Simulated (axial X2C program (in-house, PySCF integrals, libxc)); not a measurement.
# A two-component session on ReB⁺: EOM-EA-CCSD levels

Wanted for ReB⁺: EOM-EA-CCSD levels, at the two-component level.

The runs use an in-house X2C program for linear molecules on PySCF integrals; two-component X2C with atomic mean-field terms, Re dyall-acv3z, B dyall-av3z.

All values are calculated.

## (1) Input

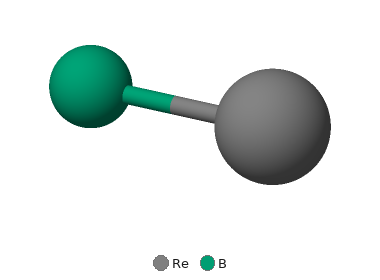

The two atoms at 2.160 Å (rhenium grey, boron teal).

Input file task.json:

```json
{
 "zs": [
  75,
  5
 ],
 "q": 1,
 "bas": [
  "dyall-acv3z",
  "dyall-av3z"
 ],
 "r0": 2.16,
 "eom": "ea",
 "thr": -2.0,
 "nmax": 92,
 "grid": [
  1,
  0.96,
  1.045,
  0.92,
  1.09,
  1.15
 ]
}
```

Keys: zs atomic numbers; q charge; bas basis sets; r0 starting distance in Å; eom kind of EOM run; thr threshold in hartree for freezing inner shells (an s shell follows its p shell); nmax most natural virtual spinors; grid distances as factors.

On the command line:

```sh
$ python soeom.py task.json out
```

Nuclei are Gaussian, cores are contracted, and the Gaunt term is on.

## (2) EOM-EA-CCSD at 1.959 Å

Reference: the closed shell ReB²⁺; 8 electrons correlated, 92 virtual spinors; roots sought by Ω: 1/2: 5, 3/2: 4, 5/2: 2, 7/2: 1.

Output:

```text
two-component X2C + atomic mean field  HF
basis functions 252  fitting functions 1248  grid points 5078
iter        total energy     max residual
   1     -16711.348157513     1.09e+00
   2     -16711.390996723     2.16e-02
   3     -16711.392515066     1.52e-01
   4     -16711.395497058     2.50e-02
   5     -16711.395809691     1.94e-03
   6     -16711.395950682     8.87e-03
   7     -16711.395993287     3.84e-03
   8     -16711.396026966     1.27e-03
   9     -16711.396041011     2.09e-03
  10     -16711.396042939     6.59e-04
  11     -16711.396043590     2.49e-04
  12     -16711.396043949     4.79e-04
  13     -16711.396044361     3.80e-04
  14     -16711.396044595     9.16e-05
  15     -16711.396044667     4.54e-05
  16     -16711.396044678     3.68e-05
  17     -16711.396044680     8.75e-06
  18     -16711.396044680     1.80e-06
converged
one-electron -23078.31060481  Coulomb 6615.07025502  exact exchange -334.76146029  xc functional 0.00000000  nuclear repulsion 101.29732215  atomic mean-field constant -14.69155675
correlated 8  virtual 344  natural virtual 92  E(MP2) -0.225340082  MP2 remainder -0.024891347
iter   CCSD correlation   residual
   1     -0.201771698   1.90e-01
   2     -0.212701598   1.13e-01
   3     -0.220990708   7.14e-02
   4     -0.223503888   4.10e-02
   5     -0.225402167   2.72e-02
   6     -0.226121761   1.84e-02
   7     -0.226569411   1.32e-02
   8     -0.227029881   9.78e-03
   9     -0.227126894   6.71e-03
  10     -0.227355162   4.59e-03
  11     -0.227339334   3.39e-03
  12     -0.227404019   2.64e-03
  13     -0.227418218   2.05e-03
  14     -0.227440635   1.66e-03
  15     -0.227480050   1.27e-03
  16     -0.227489854   8.34e-04
  17     -0.227498459   5.36e-04
  18     -0.227501548   3.67e-04
  19     -0.227495674   2.42e-04
  20     -0.227496246   1.78e-04
  21     -0.227492662   1.33e-04
  22     -0.227491258   1.03e-04
  23     -0.227489724   7.92e-05
  24     -0.227487775   6.09e-05
  25     -0.227486486   4.76e-05
  26     -0.227485298   3.75e-05
  27     -0.227483980   3.04e-05
  28     -0.227483563   2.43e-05
  29     -0.227482750   1.94e-05
  30     -0.227482603   1.43e-05
  31     -0.227482352   1.07e-05
  32     -0.227482270   7.88e-06
  33     -0.227482250   5.76e-06
  34     -0.227482280   4.19e-06
  35     -0.227482307   3.19e-06
  36     -0.227482392   2.42e-06
  37     -0.227482425   1.83e-06
  38     -0.227482481   1.35e-06
  39     -0.227482504   1.11e-06
  40     -0.227482532   9.08e-07
  41     -0.227482554   7.30e-07
  42     -0.227482574   6.03e-07
(T) -0.019740332  T1 0.0784  D1 0.1350  max T2 0.171
EOM-EA-CCSD roots
2*Omega      energy/Eh   energy/eV  one-particle weight
    1      -0.54976256    -14.9598      0.918
    1      -0.52329497    -14.2396      0.875
    1      -0.44384567    -12.0777      0.011
    1      -0.44068488    -11.9916      0.779
    1      -0.43561879    -11.8538      0.072
    3      -0.45160732    -12.2889      0.003
    3      -0.44883413    -12.2134      0.012
    3      -0.43661112    -11.8808      0.001
    3      -0.43128229    -11.7358      0.019
    5      -0.48829300    -13.2871      0.882
    5      -0.44118226    -12.0052      0.010
    7      -0.40941470    -11.1407      0.000
```

T1 in the output is the amplitude norm over the root of the electron number; divide by √2 for the Lee–Taylor value.

| Ω | binding energy (eV) | above lowest (cm⁻¹) | spinor | weight |
| --- | --- | --- | --- | --- |
| 1/2 | 14.960 | 0 | 35% B pσ, 34% Re dσ, 10% B sσ | 0.92 |
| 1/2 | 14.240 | 5810 | 41% Re sσ, 27% B pσ, 18% Re dσ | 0.87 |
| 5/2 | 13.287 | 13490 | 96% Re dδ | 0.88 |
| 1/2 | 11.992 | 23940 | 46% B pπ, 25% Re pπ, 11% Re dπ | 0.78 |

Run time: 23 s. Hardware: 1 thread of Arm Neoverse N1, shared host; peak memory 0.69 GiB.

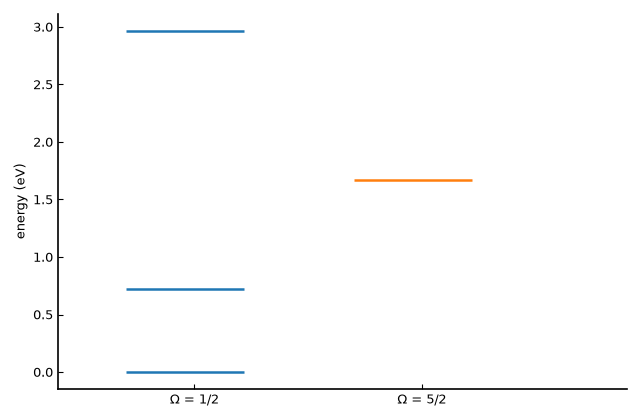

The roots by Ω, from the lowest.

## (3) EOM-EA-CCSD at 1.881 Å

| Ω | binding energy (eV) | above lowest (cm⁻¹) | spinor | weight |
| --- | --- | --- | --- | --- |
| 1/2 | 15.112 | 0 | 40% Re dσ, 29% B pσ, 12% B sσ | 0.92 |
| 1/2 | 14.222 | 7180 | 40% Re sσ, 33% B pσ, 13% Re dσ | 0.89 |
| 5/2 | 13.356 | 14170 | 95% Re dδ | 0.90 |
| 1/2 | 11.863 | 26210 | 45% B pπ, 29% Re pπ, 11% Re dπ | 0.72 |

It took 24 s on 1 thread of Arm Neoverse N1, shared host; peak memory 0.74 GiB.

## (4) EOM-EA-CCSD at 2.047 Å

```csv
Ω,binding energy (eV),above lowest (cm⁻¹),spinor,weight
1/2,14.803,0,"44% B pσ, 26% Re dσ, 9% B sσ",0.92
1/2,14.212,4770,"40% Re sσ, 26% Re dσ, 19% B pσ",0.86
5/2,13.199,12940,96% Re dδ,0.86
1/2,12.074,22010,"48% B pπ, 22% Re pπ, 11% Re dπ",0.69
```

It took 23 s on 1 thread of Arm Neoverse N1, shared host; peak memory 0.74 GiB.

## (5) EOM-EA-CCSD at 1.802 Å

```
  Ω  binding energy (eV)  above lowest (cm⁻¹)                          spinor  weight
1/2               15.274                    0   42% Re dσ, 25% B pσ, 13% B sσ    0.92
1/2               14.174                 8880  38% Re sσ, 37% B pσ, 10% Re dσ    0.89
5/2               13.420                14960                       94% Re dδ    0.91
1/2               11.773                28240  41% B pπ, 32% Re pπ, 12% Re dπ    0.89
```

Run time: 22 s. Hardware: 1 thread of Arm Neoverse N1, shared host; peak memory 0.74 GiB.

## (6) EOM-EA-CCSD at 2.135 Å

| Ω | binding energy (eV) | above lowest (cm⁻¹) | spinor | weight |
| --- | --- | --- | --- | --- |
| 1/2 | 14.671 | 0 | 52% B pσ, 15% Re dσ, 9% Re sσ | 0.92 |
| 1/2 | 14.124 | 4410 | 36% Re dσ, 34% Re sσ, 10% B pσ | 0.84 |
| 5/2 | 13.095 | 12710 | 97% Re dδ | 0.84 |

Run time: 25 s. Hardware: 1 thread of Arm Neoverse N1, shared host; peak memory 0.74 GiB.

## (7) EOM-EA-CCSD at 2.253 Å

```
  Ω  binding energy (eV)  above lowest (cm⁻¹)                           spinor  weight
1/2               14.532                    0     57% B pσ, 20% Re sσ, 6% B sσ    0.91
1/2               13.921                 4930  45% Re dσ, 24% Re sσ, 12% Re dπ    0.81
5/2               12.930                12920                        98% Re dδ    0.81
```

It took 22 s on 1 thread of Arm Neoverse N1, shared host; peak memory 0.74 GiB.

## (8) Curves of the states

Energies in eV from the lowest point of the lowest state; states are followed by energy order within each Ω.

```
R (Å)  (1)Ω=1/2  (2)Ω=1/2  (1)Ω=5/2
1.802    0.0000    1.1004    1.8543
1.881    0.0635    0.9538    1.8201
1.959    0.2487    0.9689    1.9214
2.047    0.5341    1.1251    2.1380
2.135    0.8432    1.3901    2.4189
2.253    1.2400    1.8509    2.8423
```

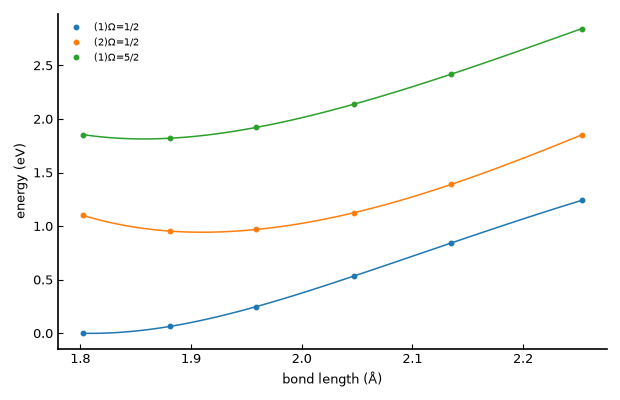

The states along the bond.

## (9) Outcome

| quantity | value |
| --- | --- |
| lowest root at 1.959 Å | Ω = 1/2, 14.960 eV |
| next root | Ω = 1/2, about 5810 cm⁻¹ higher |
| T1 of the reference | 0.055 |

The added electron is bound by 14.96 eV in a spinor of 35% B pσ, 34% Re dσ, 10% B sσ. Errors of 0.1 to 0.3 eV are usual at this size, and roots led by higher excitations are left out, so the list is incomplete, and low states of that kind can be missing. The reference has multireference character, which lowers the reliability.
